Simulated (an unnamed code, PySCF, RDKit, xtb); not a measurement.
**Solving C2H4BK, step by step**

Task: start from the formula C2H4BK, draw up candidate structures, narrow them down in stages, and characterise the one that lies lowest at 298.15 K.

Plan: many cheap relaxations first (GFN2-xTB), then density-functional screening, relaxation at B3LYP/6-31G*, vibrations and a final energy. The numbers are computed, not measured.

4 further runs of the same task are left out: 4 set aside as unsound or not needed.

## 1. Possible bonding patterns

A program enumerates the bonding patterns with one Lewis structure each (two rings at most, one unusual centre or charged pair), with their diastereomers. O–O, O–halogen and N–halogen bonds and N–N–N chains are not drawn. That gives 53 candidates.

c024 [K][C+]1[BH2-]C1; c046 C=[C+][BH2-][K]; c062 [B][C@H](C)[K]; c083 B=C[CH2][K]; c087 [BH2-]=[C+][CH2][K]; c133 [CH]C[BH][K]; c211 [B+]1C[CH2][K-]1; c241 C=B[CH2][K]; c279 [CH]C[BH][K] (triplet); c283 [K][C@@H]1BC1; c298 [K][B]1CC1; c305 C/B=[CH]\[K]; c307 C[C@@H]1[B+][K-]1; c309 B[C@H]([CH])[K]; c348 [K][C@@H]1[BH2-][CH+]1; c372 C/[BH-]=[C+]\[K]; c414 [BH2][K-][C+]=C; c430 C/B=[CH]/[K]; c433 [B]C[CH2][K] (triplet); c467 B=[C](C)[K]; c486 C/[BH-]=[C+]/[K]; c488 BC[C][K] (triplet); c491 B[C+]1[CH2][K-]1; c508 C/[C+]=[BH-]\[K]; c514 C/C=[B]/[K]; c533 B[C@@H]1[CH+][K-]1; c537 [BH+][K-][CH]=C; c563 [BH]1C[CH+][K-]1; c565 C=C[B+][KH-]; c574 [CH+]=[B-](C)[K]; c619 B=[CH][K-][CH2+]; c629 [CH+]=[BH-][CH2][K]; c651 B/C=[CH]\[K]; c656 C=C[BH][K]; c663 B[C](=C)[K]; c664 [B][C@H](C)[K] (triplet); c668 [CH2+]/[BH-]=[CH]\[K]; c695 [BH3-]/[C+]=[CH]\[K]; c725 C/[C+]=[BH-]/[K]; c734 B1[CH+][K-][CH2]1; and 13 more.

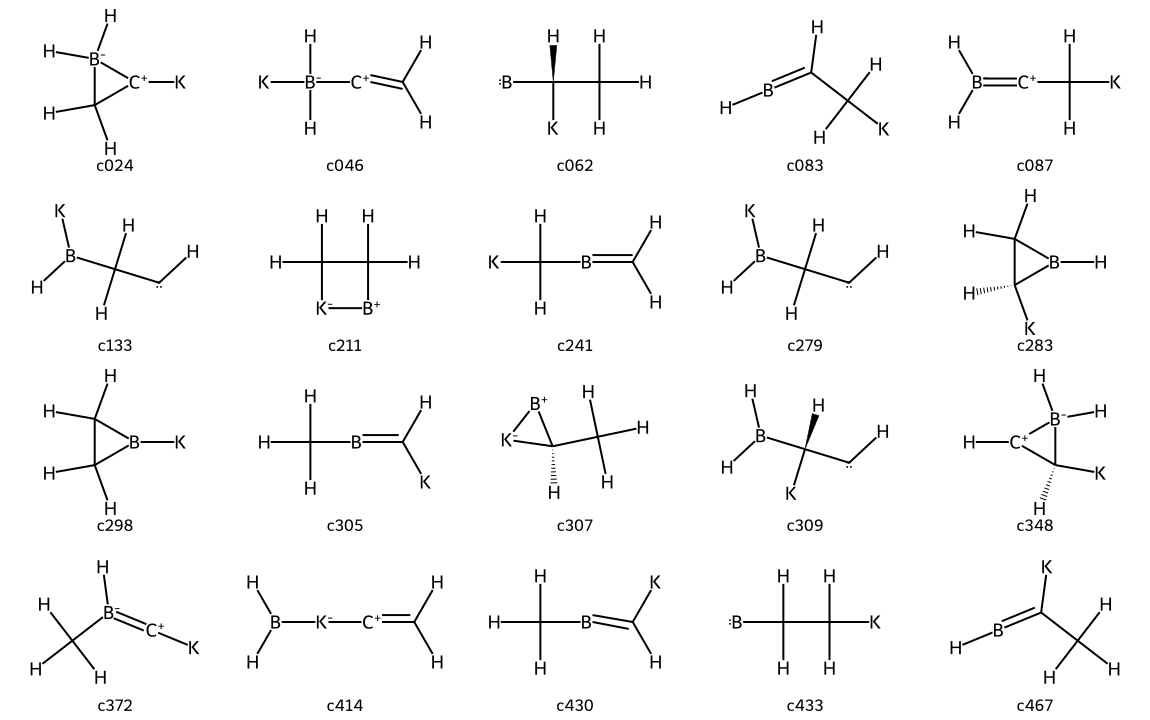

Structural formulas of the candidates (the first 20).

Candidates are built by distance geometry, with a force field where one applies, in up to four conformers (letters a to d). 6 starts with atoms placed at random are added, to find patterns that the rules miss.

## 2. Cheap relaxation of all starts

All 67 starts are relaxed the same way. One of them, c283a (enumerated, embedded by distance geometry and UFF), in full:

The input, start.xyz:

```xyz
8
c283a
C     -1.546464     1.309516    -1.929224
C     -0.381492     0.447041    -1.948567
B     -1.809324    -0.258876    -2.071054
K     -2.368464     2.132017     0.461689
H     -1.731204     1.813943    -2.881557
H     -2.510088    -1.224833    -2.224595
H      0.243959     0.454563    -2.874267
H      0.134145     0.296621    -0.921914
```

On the command line:

```sh
$ xtb start.xyz --gfn 2 --opt
```

The program printed, shortened:

```text
* xtb version 6.7.1
[...]
          :  # basis functions                  20          :
[...]
          :  # electrons                        16          :
[...]
          :  Hamiltonian                  GFN2-xTB          :
[...]
          :  net charge                          0          :
          :  unpaired electrons                  0          :
[...]
   *** convergence criteria satisfied after 19 iterations ***
[...]
   *** GEOMETRY OPTIMIZATION CONVERGED AFTER 15 ITERATIONS ***
[...]
   *** convergence criteria satisfied after 3 iterations ***
[...]
         ::                     SUMMARY                     ::
         :::::::::::::::::::::::::::::::::::::::::::::::::::::
         :: total energy              -7.655606094475 Eh    ::
         :: gradient norm              0.000691031286 Eh/a0 ::
         :: HOMO-LUMO gap              0.996616467291 eV    ::
         ::.................................................::
         :: SCC energy                -7.776731395589 Eh    ::
         :: -> isotropic ES            0.066671454525 Eh    ::
         :: -> anisotropic ES          0.006113469205 Eh    ::
         :: -> anisotropic XC          0.004773839498 Eh    ::
         :: -> dispersion             -0.003554797503 Eh    ::
         :: repulsion energy           0.121125301114 Eh    ::
         :: add. restraining           0.000000000000 Eh    ::
         :: total charge               0.000000000000 e     ::
         :::::::::::::::::::::::::::::::::::::::::::::::::::::
[...]
         8        2.0000           -0.2749346              -7.4814 (HOMO)
         9                         -0.2383096              -6.4847 (LUMO)
[...]
          | TOTAL ENERGY               -7.655606094475 Eh   |
          | GRADIENT NORM               0.000691031286 Eh/α |
          | HOMO-LUMO GAP               0.996616467291 eV   |
           -------------------------------------------------
[...]
```

## 3. Distinct minima at GFN2-xTB

66 of the 67 relaxations converged; 35 ended on a minimum already found. 31 distinct structures remain, the lowest 22 here:

| label | start | SMILES after | spin | energy (kcal/mol) | note |
| --- | --- | --- | --- | --- | --- |
| c695a | drawn | [CH][C]1[BH]23[H][K]12[H]3 ‡ | singlet | 0.0 | bonds changed |
| c024a | drawn | [CH2][C]1[BH2][K]1 ‡ | singlet | 3.4 | bonds changed |
| c508a | drawn | [CH3][C]1[BH][K]1 ‡ | singlet | 14.9 | bonds changed |
| c843a | drawn | [CH3][C]1[BH][K]1 ‡ | singlet | 15.7 |  |
| c042 | random | [BH]1[CH][CH]1.[KH] ‡ | singlet | 18.1 | fell apart |
| c651a | drawn | [H]1[BH][CH][CH][K]1 ‡ | singlet | 18.3 | bonds changed |
| c309a | drawn | [H]1[BH][CH][CH][K]1 ‡ | singlet | 18.3 | bonds changed |
| c784a | drawn | B/C=[CH]/[K] | singlet | 20.1 |  |
| c241a | drawn | [CH2][B]1[CH2][K]1 ‡ | singlet | 20.2 | bonds changed |
| c372a | drawn | [CH3][B]1[CH][K]1 ‡ | singlet | 20.5 | bonds changed |
| c161 | random and drawn | [CH2]1[BH]2[K][CH]12 ‡ | singlet | 20.6 |  |
| c486a | drawn | [CH3][B]1[CH][K]1 ‡ | singlet | 20.8 | bonds changed |
| c348a | drawn | [H]1[BH]23[CH]4[CH]2[K]143 ‡ | singlet | 23.2 | bonds changed |
| c472 | random and drawn | C=C[BH][K] | singlet | 24.5 |  |
| c211a | drawn and random | [K][B]1CC1 | singlet | 25.2 | bonds changed |
| c307a | drawn | [CH3][CH][B][K] ‡ | singlet | 30.7 | bonds changed |
| c656b | drawn | C=C[BH][K] | singlet | 32.6 |  |
| c083a | drawn | B=C[CH2][K] | singlet | 36.1 |  |
| c139 | random | [KH][C]1[BH2][CH]1 ‡ | singlet | 52.1 |  |
| c764a | drawn | [CH][CH]1[BH2][K]1 ‡ | triplet | 54.6 | bonds changed |
| c937b | drawn | [B]1[CH2]2[K][CH2]12 ‡ | singlet | 56.0 | bonds changed |
| c279b | drawn | B1[CH]C1.[K] | triplet | 59.9 | fell apart |

‡ marks the bonded skeleton alone, with all bonds drawn single: no Lewis structure was assigned that passes a check against the bond lengths.

GFN2-xTB has no spin polarisation, so it can't rank spin states and is rough for open shells.

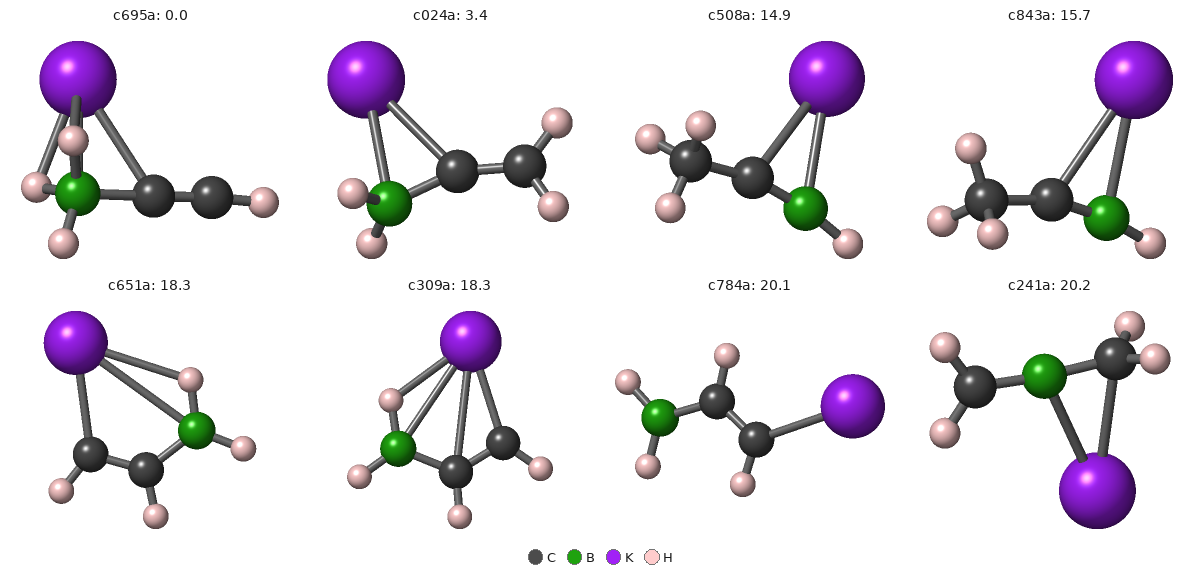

The 8 lowest minima that did not fall apart, with their GFN2-xTB energies in kcal/mol.

## 4. Screening with a density functional

A choice of the minima (the low ones first, few conformers of a pattern, up to a cap) and the lowest that fell apart get a single point at r2SCAN-D4/def2-SVP on the tight-binding geometry, and one at HF/STO-3G for comparison. The lowest singlets are also tried as triplets at the same geometry (label ending in t). The first, c695a:

The input, input.yaml:

```yaml
crystal:
  periodic: [false, false, false]
  atoms:
    - symbol: C
      position_ang: [0.190274, 2.067399, 0.772522]
    - symbol: C
      position_ang: [0.175899, 2.744976, -0.222325]
    - symbol: B
      position_ang: [0.222806, 1.190958, 2.077888]
    - symbol: K
      position_ang: [-0.428375, 3.368377, 3.121682]
    - symbol: H
      position_ang: [-0.923246, 1.239815, 2.614865]
    - symbol: H
      position_ang: [0.508402, 0.062875, 1.858254]
    - symbol: H
      position_ang: [1.080457, 1.698708, 2.860690]
    - symbol: H
      position_ang: [0.194430, 3.274543, -1.137805]
basis:
  gaussian:
    orbitals: def2-SVP
hamiltonian:
  xc: r2scan
  dispersion: d4
scf:
  lower_state_search: "off"
```

On the command line:

```sh
$ dft run input.yaml --threads 2 --pin off --max-ram 4350MiB --events-out events.jsonl --progress --plain --runs-dir runs
```

The program printed, shortened:

```text
Warning: RAYON_NUM_THREADS=2 ignored (pool sized by the plan → 2); use --threads N
Functional definition: r2SCAN
  name "r2SCAN"
[...]
978 factors; their error is unknown
[...]
mean field -19132.05544827 eV, -703.0900695511 hartree, gradient 1.8e-6 eV, S^2 0.000000; 0 other end points of the search recorded, 0 dependent functions left out
reference -19132.05547059 eV, -703.0900703710 hartree; 20, 20 occupied and 66, 66 virtual orbitals, 978 factors
Total energy: -19132.08860983 eV, -703.0912882159 hartree
Checks for a lower state left out: stability, starts, cluster_reference, orbital_swaps, neighbouring_geometries, increment
```

It took 1.6 s on 2 threads of Intel Xeon 6975P-C (Granite Rapids), shared host.

Relative energies in kcal/mol, each column from its lowest structure that stays in one piece:

```
 label                        SMILES     spin  GFN2-xTB  HF/STO-3G  r2SCAN-D4/def2-SVP
 c695a  [CH][C]1[BH]23[H][K]12[H]3 ‡  singlet       0.0        0.0                 0.0
 c241a          [CH2][B]1[CH2][K]1 ‡  singlet      20.2       12.9                 0.9
 c486a           [CH3][B]1[CH][K]1 ‡  singlet      20.8        8.7                 6.0
 c372a           [CH3][B]1[CH][K]1 ‡  singlet      20.5        8.3                 6.1
 c024a          [CH2][C]1[BH2][K]1 ‡  singlet       3.4        1.5                 6.3
 c508a           [CH3][C]1[BH][K]1 ‡  singlet      14.9       14.5                14.9
 c843a           [CH3][C]1[BH][K]1 ‡  singlet      15.7       16.2                15.1
 c348a  [H]1[BH]23[CH]4[CH]2[K]143 ‡  singlet      23.2       25.3                17.6
  c161        [CH2]1[BH]2[K][CH]12 ‡  singlet      20.6       13.7                20.4
 c309a        [H]1[BH][CH][CH][K]1 ‡  singlet      18.3       14.1                23.1
 c651a        [H]1[BH][CH][CH][K]1 ‡  singlet      18.3       13.3                24.0
 c784a                  B/C=[CH]/[K]  singlet      20.1       16.3                29.0
  c472                    C=C[BH][K]  singlet      24.5       32.3                39.9
 c211a                    [K][B]1CC1  singlet      25.2       22.5                40.6
 c764a          [CH][CH]1[BH2][K]1 ‡  triplet      54.6       22.5                46.2
c486at           [CH3][B]1[CH][K]1 ‡  triplet         –          –                62.5
c241at          [CH2][B]1[CH2][K]1 ‡  triplet         –          –                65.7
  c042         [BH]1[CH][CH]1.[KH] ‡  singlet      18.1       74.6                70.7
c695at  [CH][C]1[BH]23[H][K]12[H]3 ‡  triplet         –          –               111.7
```

‡ marks the bonded skeleton alone, with all bonds drawn single: no Lewis structure was assigned that passes a check against the bond lengths.

## 5. Refinement at B3LYP/6-31G*

6 candidates are relaxed at B3LYP/6-31G* (chosen among the lowest in one piece). The first, c695a:

The input, input.yaml:

```yaml
crystal:
  periodic: [false, false, false]
  atoms:
    - {symbol: C, position_ang: [0.190274, 2.067399, 0.772522]}
    - {symbol: C, position_ang: [0.175899, 2.744976, -0.222325]}
    - {symbol: B, position_ang: [0.222806, 1.190958, 2.077888]}
    - {symbol: K, position_ang: [-0.428375, 3.368377, 3.121682]}
    - {symbol: H, position_ang: [-0.923246, 1.239815, 2.614865]}
    - {symbol: H, position_ang: [0.508402, 0.062875, 1.858254]}
    - {symbol: H, position_ang: [1.080457, 1.698708, 2.860690]}
    - {symbol: H, position_ang: [0.194430, 3.274543, -1.137805]}
basis:
  gaussian: {orbitals: 6-31G_st_-spherical.json}
total_charge: 0
hamiltonian: {xc: {name: B3LYP}}
scf: {lower_state_search: "off"}
relax: {f_tol: 0.003}
```

The basis set 6-31G* is read from a file made from the Basis Set Exchange's data (not shown).

On the command line:

```sh
$ dft run input.yaml --threads 2 --pin off --max-ram 4350MiB --events-out events.jsonl --progress --plain --runs-dir runs
```

The program printed, shortened:

```text
Warning: RAYON_NUM_THREADS=2 ignored (pool sized by the plan → 2); use --threads N
[...]
Functional definition: B3LYP
  name "B3LYP"
[...]
1009 factors; integrals over basis functions are off by at most 4.7e-4 eV
[...]
mean field -19138.70120874 eV, -703.3342967436 hartree, gradient 1.1e-6 eV, S^2 0.000000; 0 other end points of the search recorded, 0 dependent functions left out
[...]
Atom 4 at    -0.875013     1.136330     2.633961 Å, force     0.000454    -0.000037    -0.000073 eV/Å
Atom 5 at     0.538876    -0.047126     1.855075 Å, force     0.000151    -0.000589    -0.000038 eV/Å
Atom 6 at     1.061115     1.581125     2.895458 Å, force    -0.000366    -0.000236    -0.000166 eV/Å
Atom 7 at     0.137282     3.394631    -1.025480 Å, force    -0.000029     0.000053     0.000052 eV/Å
Dipole moment:    -0.484740     1.708752     0.682395 e Å
Checks for a lower state left out: stability, starts, cluster_reference, orbital_swaps, neighbouring_geometries, increment
```

Run time: 9.6 s. Hardware: 2 threads of Intel Xeon 6975P-C (Granite Rapids), shared host.

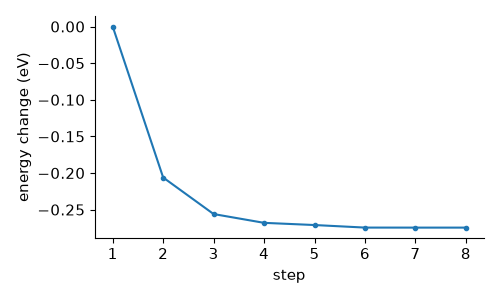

Energy along the run, all evaluated steps.

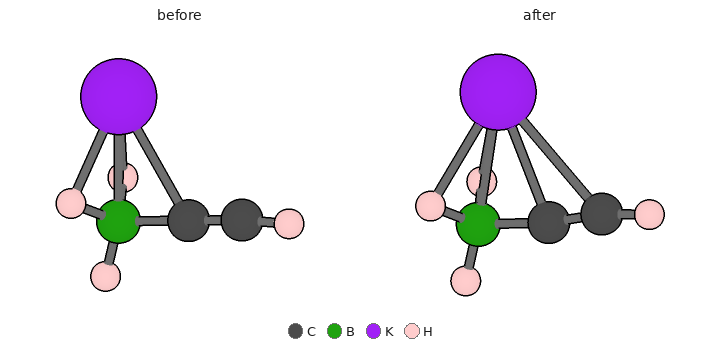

Before and after, at one scale.

After the run. Bond lengths: C1–C2 1.225 Å, C1–B3 1.589 Å, C1–K4 2.709 Å, B3–K4 2.753 Å, B3–H5 1.242 Å, B3–H6 1.209 Å, B3–H7 1.242 Å, C2–H8 1.068 Å. Some angles: C2–C1–B3 173.3°, C2–C1–K4 98.7°, B3–C1–K4 74.6°, C1–B3–K4 71.6°, C1–K4–B3 33.8°, C1–C2–H8 171.5°, C1–B3–H5 108.8°, C1–B3–H6 112.5°, C1–B3–H7 108.8°, K4–B3–H5 68.4°.

## 6. The relaxed candidates

```
label     spin  r2SCAN-D4/def2-SVP (kcal/mol)  B3LYP/6-31G*, relaxed (kcal/mol)   time                                          note
c695a  singlet                            0.0                               0.0  9.6 s  rearranged to [H]1[BH]23[H][K]124[CH][C]34 ‡
c024a  singlet                            6.3                               4.1   37 s      rearranged to [H]1[BH]2[C]3[CH2][K]123 ‡
c241a  singlet                            0.9                               5.5   15 s          rearranged to [CH2]1[B]2[CH2][K]12 ‡
c486a  singlet                            6.0                              13.9   21 s                                              
c372a  singlet                            6.1                              14.0  9.6 s                                              
c508a  singlet                           14.9                              19.7   31 s
```

‡ marks the bonded skeleton alone, with all bonds drawn single: no Lewis structure was assigned that passes a check against the bond lengths.

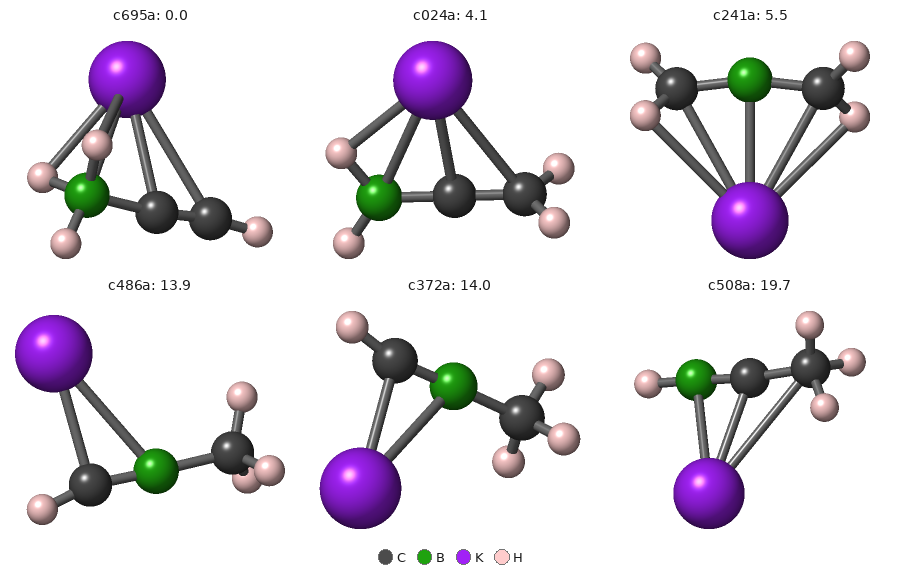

The relaxed structures, with energies at B3LYP/6-31G* in kcal/mol.

## 7. Are they minima? Harmonic frequencies

The lowest few in one piece go on as finalists (c486a, c372a, c508a drop out). Harmonic vibrations at B3LYP/6-31G* test each finalist and give the zero-point energy and the thermal terms. The first, c695a:

The input, input.yaml:

```yaml
basis:
  gaussian:
    orbitals: 6-31G_st_-spherical.json
crystal:
  periodic: [false, false, false]
  atoms:
    - {symbol: C, position_ang: [0.210848, 2.006856, 0.790156]}
    - {symbol: C, position_ang: [0.149882, 2.813192, -0.129915]}
    - {symbol: B, position_ang: [0.242890, 1.100220, 2.095008]}
    - {symbol: K, position_ang: [-0.445233, 3.662424, 2.831508]}
    - {symbol: H, position_ang: [-0.875013, 1.136330, 2.633961]}
    - {symbol: H, position_ang: [0.538876, -0.047126, 1.855075]}
    - {symbol: H, position_ang: [1.061115, 1.581125, 2.895458]}
    - {symbol: H, position_ang: [0.137282, 3.394631, -1.025480]}
hamiltonian:
  xc: {name: B3LYP}
scf:
  lower_state_search: off
phonons: {}
```

The basis set 6-31G* is read from a file made from the Basis Set Exchange's data (not shown).

On the command line:

```sh
$ dft run input.yaml --threads 2 --pin off --max-ram 4350MiB --events-out events.jsonl --progress --plain --runs-dir runs
```

The program printed, shortened:

```text
Warning: RAYON_NUM_THREADS=2 ignored (pool sized by the plan → 2); use --threads N
[... 2 set-up lines as earlier in the session ...]
[...]
1011 factors; integrals over basis functions are off by at most 4.4e-4 eV
[...]
mean field -19138.97580532 eV, -703.3443879818 hartree, gradient 1.8e-6 eV, S^2 0.000000; 0 other end points of the search recorded, 0 dependent functions left out
[...]
Atom 6 at     1.061115     1.581125     2.895458 Å, force    -0.000365    -0.000298    -0.000134 eV/Å
Atom 7 at     0.137282     3.394631    -1.025480 Å, force    -0.000035     0.000089     0.000030 eV/Å
Dipole moment:    -0.484740     1.708752     0.682395 e Å
Vibrations: 149.71 281.27 313.31 343.97 396.97 582.65 628.56 755.20 899.64 909.53 1180.48 1203.78 1205.05 2097.92 2254.72 2279.34 2528.07 3464.75 cm⁻¹, zero-point energy 1.331275 eV
Checks for a lower state left out: stability, starts, cluster_reference, orbital_swaps, neighbouring_geometries, increment
```

Run time: 50 s. Hardware: 2 threads of Intel Xeon 6975P-C (Granite Rapids), shared host.

## 8. Zero-point energy and free-energy terms

At 298.15 K and 1 atm, ideal gas, rigid rotor and harmonic oscillator:

| label | SMILES | spin | point group | lowest mode (cm⁻¹) | zero-point (kcal/mol) | G − E (kcal/mol) |
| --- | --- | --- | --- | --- | --- | --- |
| c695a | [H]1[BH]23[H][K]124[CH][C]34 ‡ | singlet | Cs | 150 | 30.7 | 12.7 |
| c024a | [H]1[BH]2[C]3[CH2][K]123 ‡ | singlet | Cs | 76 | 31.9 | 13.4 |
| c241a | [CH2]1[B]2[CH2][K]12 ‡ | singlet | C2 | 136 | 32.8 | 14.5 |

Chiral structures get −RT ln 2 for their mirror image.

‡ marks the bonded skeleton alone, with all bonds drawn single: no Lewis structure was assigned that passes a check against the bond lengths.

## 9. Energies at the top level

Single points at CCSD(T)/def2-TZVP on the refined geometries decide the order.

c695a, CCSD(T)/def2-TZVP:

input.yaml, as its differences from that of step 7:

```diff
@@ -1,4 +1 @@
-basis:
-  gaussian:
-    orbitals: 6-31G_st_-spherical.json
 crystal:
@@ -14,6 +11,4 @@
     - {symbol: H, position_ang: [0.137282, 3.394631, -1.025480]}
-hamiltonian:
-  xc: {name: B3LYP}
-scf:
-  lower_state_search: off
-phonons: {}
+basis:
+  gaussian: {orbitals: def2-TZVP}
+correlation: {method: ccsd_t, frozen_orbitals: {H: 0, K: 5, B: 1, C: 1}}
```

On the command line:

```sh
$ dft run input.yaml --threads 2 --pin off --max-ram 4350MiB --events-out events.jsonl --progress --plain --runs-dir runs
```

The program printed, shortened:

```text
Warning: RAYON_NUM_THREADS=2 ignored (pool sized by the plan → 2); use --threads N
Functional definition: HF
  name "HF"
[...]
1109 factors; integrals over basis functions are off by at most 9.0e-4 eV
[...]
mean field -19099.76287636 eV, -701.9033394221 hartree, gradient 2.3e-6 eV, S^2 0.000000; 0 other end points of the search recorded, 0 dependent functions left out
8 core orbitals not correlated: weight in the atoms' cores, before any rotation towards them, 1.000 or more for the frozen orbitals, at most 0.000 for the correlated occupied ones
reference -19099.76287636 eV, -701.9033394221 hartree; 12, 12 occupied and 130, 130 virtual orbitals, 1109 factors
second order -16.32059308 eV of doubles, -0.00000000 eV of singles
cycle   1  -16.80946165 eV  change   -4.9e-1 eV  update   9.3e-2
[...]
cycle   9  -17.32648135 eV  change   -1.7e-5 eV  update   1.6e-5
perturbative correction -0.68635496 eV, -0.0252230796 hartree
Total energy: -19117.77571268 eV, -702.5652989472 hartree
```

Wall time 8.7 s (2 threads of Intel Xeon 6975P-C (Granite Rapids), shared host); peak memory 1.2 GiB.

[end of part 1 of 2]
